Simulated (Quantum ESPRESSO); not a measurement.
## ZnSe: band edges, effective masses and transport

Aim: where do the bands of ZnSe have their extrema, how heavy are electrons and holes, and what Seebeck coefficient follows?

Main program and level: Quantum ESPRESSO 7.5; DFT PBEsol, scalar-relativistic, plane waves, GBRV ultrasoft pseudopotentials.

### 1. Starting point

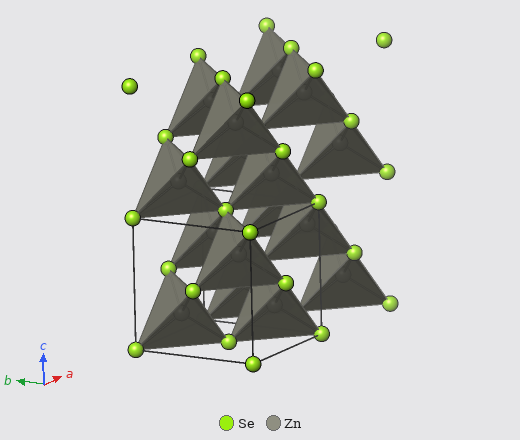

The starting structure, seen from a free direction (selenium green, zinc grey). 2×1×2 cells are drawn. This picture shows the conventional cell, with its axes. Bonds to atoms that aren't drawn are left out. Some periodic images of atoms are drawn too.

Structure file:

```cif
data_structure
_symmetry_space_group_name_H-M 'P 1'
_symmetry_Int_Tables_number 1
_cell_length_a 4.0079
_cell_length_b 4.0079
_cell_length_c 4.0079
_cell_angle_alpha 60.000
_cell_angle_beta 60.000
_cell_angle_gamma 60.000
_cell_volume 45.52
loop_
_atom_site_label
_atom_site_type_symbol
_atom_site_fract_x
_atom_site_fract_y
_atom_site_fract_z
_atom_site_occupancy
Se1 Se 0.00000 0.00000 0.00000 1
Zn2 Zn 0.25000 0.25000 0.25000 1
```

### 2. A first look on a coarse mesh

A cheap first run: it tells metal from semiconductor and sets the mesh and the occupations of what follows.

Input file probe.in:

```
&CONTROL
  calculation = 'scf'
  prefix      = 'x'
  outdir      = './tmp'
  pseudo_dir  = './pseudo'
  tprnfor     = .true.
  tstress     = .true.
  verbosity   = 'high'
/
&SYSTEM
  ibrav       = 0
  nat         = 2
  ntyp        = 2
  ecutwfc     = 45.0
  ecutrho     = 270.0
  occupations = 'smearing'
  smearing    = 'gaussian'
  degauss     = 0.01
/
&ELECTRONS
  conv_thr         = 1.0d-07
  mixing_beta      = 0.7
  electron_maxstep = 100
/
ATOMIC_SPECIES
 Se     78.9710  Se.upf
 Zn     65.3800  Zn.upf
CELL_PARAMETERS angstrom
     0.000000000    2.834000000    2.834000000
     2.834000000    0.000000000    2.834000000
     2.834000000    2.834000000    0.000000000
ATOMIC_POSITIONS crystal
 Se     0.000000000   0.000000000   0.000000000
 Zn     0.250000000   0.250000000   0.250000000
K_POINTS automatic
 6 6 6 0 0 0
```

Started as:

```bash
> OMP_NUM_THREADS=1 mpirun -n 4 pw.x -nk 4 -in probe.in > probe.out
```

Output:

```text
Program PWSCF v.7.5

     This program is part of the open-source Quantum ESPRESSO suite
     for quantum simulation of materials; please cite
         "P. Giannozzi et al., J. Phys.:Condens. Matter 21 395502 (2009);
         "P. Giannozzi et al., J. Phys.:Condens. Matter 29 465901 (2017);
         "P. Giannozzi et al., J. Chem. Phys. 152 154105 (2020);
     in publications or presentations arising from this work. More details at

     Message from routine setup:
     using ibrav=0 with symmetry is DISCOURAGED, use correct ibrav instead

     G-vector sticks info
     --------------------
     sticks:   dense  smooth     PW     G-vecs:    dense   smooth      PW
     Sum        1069     721    211                23049    12507    2109

     Using Slab Decomposition

     bravais-lattice index     =            0
     lattice parameter (alat)  =       7.5738  a.u.
     unit-cell volume          =     307.2035 (a.u.)^3
     number of atoms/cell      =            2
     number of atomic types    =            2
     number of electrons       =        26.00
     number of Kohn-Sham states=           17
     kinetic-energy cutoff     =      45.0000  Ry
     charge density cutoff     =     270.0000  Ry
     scf convergence threshold =      1.0E-07
     mixing beta               =       0.7000
     number of iterations used =            8  plain     mixing
     Exchange-correlation= SLA  PW   PSX  PSC
                           (   1   4  10   8   0   0   0)

     celldm(1)=   7.573798  celldm(2)=   0.000000  celldm(3)=   0.000000
     celldm(4)=   0.000000  celldm(5)=   0.000000  celldm(6)=   0.000000

     crystal axes: (cart. coord. in units of alat)
               a(1) = (   0.000000   0.707107   0.707107 )
               a(2) = (   0.707107   0.000000   0.707107 )
               a(3) = (   0.707107   0.707107   0.000000 )

     reciprocal axes: (cart. coord. in units 2 pi/alat)
               b(1) = ( -0.707107  0.707107  0.707107 )
               b(2) = (  0.707107 -0.707107  0.707107 )
               b(3) = (  0.707107  0.707107 -0.707107 )

     PseudoPot. # 1 for Se read from file:
     ./pseudo/Se.upf
     Pseudo is Ultrasoft + core correction, Zval =  6.0
     Using radial grid of  877 points,  6 beta functions with:
                l(1) =   0
                l(2) =   0
                l(3) =   1
                l(4) =   1
                l(5) =   2
                l(6) =   2
     Q(r) pseudized with  8 coefficients,  rinner =    1.300   1.300   1.300
                                                       1.300   1.300

     PseudoPot. # 2 for Zn read from file:
     ./pseudo/Zn.upf
     Pseudo is Ultrasoft, Zval = 20.0
     Using radial grid of  943 points,  6 beta functions with:
                l(1) =   0
                l(2) =   0
                l(3) =   1
                l(4) =   1
                l(5) =   2
                l(6) =   2
     Q(r) pseudized with  8 coefficients,  rinner =    1.100   1.100   1.100
                                                       1.100   1.100

     atomic species   valence    mass     pseudopotential
     Se                6.00    78.97100     Se( 1.00)
     Zn               20.00    65.38000     Zn( 1.00)

     24 Sym. Ops. (no inversion) found

                                    s                        frac. trans.

      isym =  1     identity

 cryst.   s( 1) = (     1          0          0      )
                  (     0          1          0      )
                  (     0          0          1      )

 cart.    s( 1) = (  1.0000000 -0.0000000  0.0000000 )
                  ( -0.0000000  1.0000000  0.0000000 )
                  ( -0.0000000  0.0000000  1.0000000 )

      isym =  2     180 deg rotation - cart. axis [0,0,1]

 cryst.   s( 2) = (     0          1         -1      )
                  (     1          0         -1      )
                  (     0          0         -1      )

 cart.    s( 2) = ( -1.0000000  0.0000000  0.0000000 )
                  (  0.0000000 -1.0000000  0.0000000 )
                  (  0.0000000 -0.0000000  1.0000000 )

      isym =  3     180 deg rotation - cart. axis [0,1,0]

 cryst.   s( 3) = (     0         -1          1      )
                  (     0         -1          0      )
                  (     1         -1          0      )

 cart.    s( 3) = ( -1.0000000 -0.0000000 -0.0000000 )
                  (  0.0000000  1.0000000 -0.0000000 )
                  (  0.0000000  0.0000000 -1.0000000 )

      isym =  4     180 deg rotation - cart. axis [1,0,0]

 cryst.   s( 4) = (    -1          0          0      )
                  (    -1          0          1      )
                  (    -1          1          0      )

 cart.    s( 4) = (  1.0000000  0.0000000 -0.0000000 )
                  ( -0.0000000 -1.0000000 -0.0000000 )
                  ( -0.0000000 -0.0000000 -1.0000000 )

      isym =  5     120 deg rotation - cart. axis [-1,-1,-1]

 cryst.   s( 5) = (     0          0          1      )
[...]
cart.    s( 5) = (  0.0000000  1.0000000 -0.0000000 )
[...]
isym =  6     120 deg rotation - cart. axis [-1,1,1]

 cryst.   s( 6) = (     1         -1          0      )
[...]
cart.    s( 6) = ( -0.0000000 -1.0000000 -0.0000000 )
[...]
isym =  7     120 deg rotation - cart. axis [1,1,-1]

 cryst.   s( 7) = (    -1          1          0      )
[...]
cart.    s( 7) = ( -0.0000000  1.0000000  0.0000000 )
[...]
isym =  8     120 deg rotation - cart. axis [1,-1,1]

 cryst.   s( 8) = (     0          0         -1      )
[...]
cart.    s( 8) = (  0.0000000 -1.0000000  0.0000000 )
[...]
isym =  9     120 deg rotation - cart. axis [1,1,1]

 cryst.   s( 9) = (     0          1          0      )
[...]
cart.    s( 9) = ( -0.0000000  0.0000000  1.0000000 )
[...]
isym = 10     120 deg rotation - cart. axis [-1,1,-1]

 cryst.   s(10) = (    -1          0          1      )
[...]
cart.    s(10) = (  0.0000000 -0.0000000  1.0000000 )
[...]
isym = 11     120 deg rotation - cart. axis [1,-1,-1]

 cryst.   s(11) = (     1          0         -1      )
[...]
cart.    s(11) = (  0.0000000  0.0000000 -1.0000000 )
[...]
isym = 12     120 deg rotation - cart. axis [-1,-1,1]

 cryst.   s(12) = (     0         -1          0      )
[...]
cart.    s(12) = ( -0.0000000 -0.0000000 -1.0000000 )
[...]
1.0000   1.0000   1.0000   1.0000   1.0000   0.0000   0.0000   0.0000
     0.0000

          k = 0.2357 0.2357-0.2357 (  1561 PWs)   bands (ev):

  -118.6865 -73.0148 -73.0146 -73.0146  -6.4923  -0.2645  -0.2645  -0.1714
     0.0421   0.0421   2.1253   5.5389   5.5389   8.8047  12.6351  12.6351
    13.6667

     occupation numbers
     1.0000   1.0000   1.0000   1.0000   1.0000   1.0000   1.0000   1.0000
     1.0000   1.0000   1.0000   1.0000   1.0000   0.0000   0.0000   0.0000
     0.0000

          k =-0.3536-0.3536 0.3536 (  1568 PWs)   bands (ev):

  -118.6865 -73.0147 -73.0146 -73.0146  -6.2658  -0.2483  -0.2483   0.0540
     0.0540   0.1922   0.9444   5.3497   5.3497   8.6664  12.5365  12.5365
    14.6200

     occupation numbers
     1.0000   1.0000   1.0000   1.0000   1.0000   1.0000   1.0000   1.0000
     1.0000   1.0000   1.0000   1.0000   1.0000   0.0000   0.0000   0.0000
     0.0000

          k = 0.2357 0.0000-0.0000 (  1551 PWs)   bands (ev):

[...]
13.0866

     occupation numbers
[...]
0.0000

          k = 0.3536 0.1179-0.1179 (  1560 PWs)   bands (ev):

[...]
13.7387

     occupation numbers
[...]
0.0000

          k =-0.2357-0.4714 0.4714 (  1567 PWs)   bands (ev):

[...]
14.1162

     occupation numbers
[...]
0.0000

          k =-0.1179-0.3536 0.3536 (  1569 PWs)   bands (ev):

[...]
13.8096

     occupation numbers
[...]
0.0000

          k = 0.0000-0.2357 0.2357 (  1558 PWs)   bands (ev):

[...]
occupation numbers
[...]
k = 0.4714 0.0000-0.0000 (  1580 PWs)   bands (ev):

[...]
occupation numbers
[...]
k =-0.1179-0.5893 0.5893 (  1582 PWs)   bands (ev):

[...]
occupation numbers
[...]
k =-0.0000-0.4714 0.4714 (  1568 PWs)   bands (ev):

[...]
occupation numbers
[...]
k =-0.7071 0.0000 0.0000 (  1588 PWs)   bands (ev):

[...]
17.3984

     occupation numbers
[...]
0.0000

          k =-0.2357-0.4714 0.7071 (  1564 PWs)   bands (ev):

[...]
15.2684

     occupation numbers
[...]
0.0000

          k =-0.1179-0.3536 0.5893 (  1566 PWs)   bands (ev):

  -118.6865 -73.0147 -73.0147 -73.0146  -6.0625  -0.2245  -0.1686  -0.0018
     0.0290   0.2778   1.4415   3.3509   4.3220  10.9416  11.6663  13.2690
    15.0927

     occupation numbers
     1.0000   1.0000   1.0000   1.0000   1.0000   1.0000   1.0000   1.0000
     1.0000   1.0000   1.0000   1.0000   1.0000   0.0000   0.0000   0.0000
     0.0000

          k =-0.7071 0.2357 0.0000 (  1578 PWs)   bands (ev):

  -118.6865 -73.0148 -73.0148 -73.0146  -5.9908  -0.2412  -0.1197  -0.0468
     0.0499   0.3054   1.4827   3.5673   3.6345  10.5688  10.9701  14.3945
    14.7211

     occupation numbers
     1.0000   1.0000   1.0000   1.0000   1.0000   1.0000   1.0000   1.0000
     1.0000   1.0000   1.0000   1.0000   1.0000   0.0000   0.0000   0.0000
     0.0000

     the Fermi energy is     6.8303 ev

!    total energy              =    -504.64260632 Ry
     estimated scf accuracy    <       0.00000003 Ry
     smearing contrib. (-TS)   =      -0.00000000 Ry
     internal energy E=F+TS    =    -504.64260632 Ry

     The total energy is F=E-TS. E is the sum of the following terms:
     one-electron contribution =    -469.91825940 Ry
     hartree contribution      =     241.04608399 Ry
     xc contribution           =     -71.17038320 Ry
     ewald contribution        =    -204.60004771 Ry

     convergence has been achieved in   6 iterations

     Forces acting on atoms (cartesian axes, Ry/au):

     atom    1 type  1   force =     0.00000000    0.00000000    0.00000000
     atom    2 type  2   force =    -0.00000000    0.00000000   -0.00000000
     The non-local contrib.  to forces
     atom    1 type  1   force =    -0.00000000    0.00000000   -0.00000000
     atom    2 type  2   force =    -0.00000000   -0.00000000    0.00000000
     The ionic contribution  to forces
     atom    1 type  1   force =    -0.00000000    0.00000000   -0.00000000
     atom    2 type  2   force =     0.00000000   -0.00000000    0.00000000
     The local contribution  to forces
     atom    1 type  1   force =    -0.00000000   -0.00000000   -0.00000000
     atom    2 type  2   force =    -0.00000000   -0.00000000   -0.00000000
     The core correction contribution to forces
     atom    1 type  1   force =     0.00000000    0.00000000    0.00000000
     atom    2 type  2   force =     0.00000000    0.00000000    0.00000000
     The Hubbard contrib.    to forces
     atom    1 type  1   force =     0.00000000    0.00000000    0.00000000
     atom    2 type  2   force =     0.00000000    0.00000000    0.00000000
     The SCF correction term to forces
     atom    1 type  1   force =    -0.00000000    0.00000000    0.00000000
     atom    2 type  2   force =     0.00000000   -0.00000000    0.00000000

     Total force =     0.000000     Total SCF correction =     0.000000

     Computing stress (Cartesian axis) and pressure

          total   stress  (Ry/bohr**3)                   (kbar)     P=      -11.02
  -0.00007489  -0.00000000  -0.00000000          -11.02       -0.00       -0.00
  -0.00000000  -0.00007489  -0.00000000           -0.00      -11.02       -0.00
  -0.00000000  -0.00000000  -0.00007489           -0.00       -0.00      -11.02

     kinetic stress (kbar)  14888.95      0.00     -0.00
                                0.00  14888.95      0.00
                               -0.00      0.00  14888.95

     local   stress (kbar) -14638.91     -0.00      0.00
                               -0.00 -14638.91     -0.00
                                0.00     -0.00 -14638.91

     nonloc. stress (kbar)   1324.33     -0.00     -0.00
                               -0.00   1324.33     -0.00
                               -0.00     -0.00   1324.33

     hartree stress (kbar)  38475.15     -0.00      0.00
                               -0.00  38475.15      0.00
                                0.00      0.00  38475.15

     exc-cor stress (kbar)   4590.47      0.00     -0.00
                                0.00   4590.47      0.00
                               -0.00      0.00   4590.47

     corecor stress (kbar) -11993.27     -0.00     -0.00
                               -0.00 -11993.27     -0.00
                               -0.00     -0.00 -11993.27

     ewald   stress (kbar) -32657.73      0.00     -0.00
                                0.00 -32657.73      0.00
                               -0.00      0.00 -32657.73

     hubbard stress (kbar)      0.00      0.00      0.00
                                0.00      0.00      0.00
                                0.00      0.00      0.00

     DFT-D   stress (kbar)      0.00      0.00      0.00
[...]
XDM     stress (kbar)      0.00      0.00      0.00
[...]
dft-nl  stress (kbar)      0.00      0.00      0.00
                                0.00      0.00      0.00
                                0.00      0.00      0.00

     TS-vdW  stress (kbar)      0.00      0.00      0.00
                                0.00      0.00      0.00
                                0.00      0.00      0.00

     MDB     stress (kbar)      0.00      0.00      0.00
                                0.00      0.00      0.00
                                0.00      0.00      0.00

     3D-RISM stress (kbar)      0.00      0.00      0.00
                                0.00      0.00      0.00
                                0.00      0.00      0.00

     Writing all to output data dir ./tmp/x.save/ :
     XML data file, charge density, pseudopotentials, collected wavefunctions

   JOB DONE.
```

Run time: 2.5 s. Hardware: 4 MPI ranks of AMD EPYC 9R45, shared host; peak memory 0.08 GiB; 9.2 s of CPU time.

Numbers from this step:

| Quantity | Value |
| --- | --- |
| free energy | -6866.0124 eV |
| energy per atom | -3433.0062 eV |
| volume per atom | 22.76 Å³ |
| pressure | -1.102 GPa |
| gap on the ground-state mesh | 1.159 eV |

The cell starts stretched (-1.1 GPa), and the mesh shows a gap of 1.16 eV.

[end of part 1 of 5]

[Launcher and loader lines and one remark on files are left out of these logs.]

[Logs are printed without paths, hosts, clocks, repeated set-up lines and the standing remarks that a program may print on its own settings, such as how far it seeks lower states.]

[Hosts, paths, dates, database ids (printed as entryN), source tags and the programs' standing remarks are cut or masked in the printed files.]
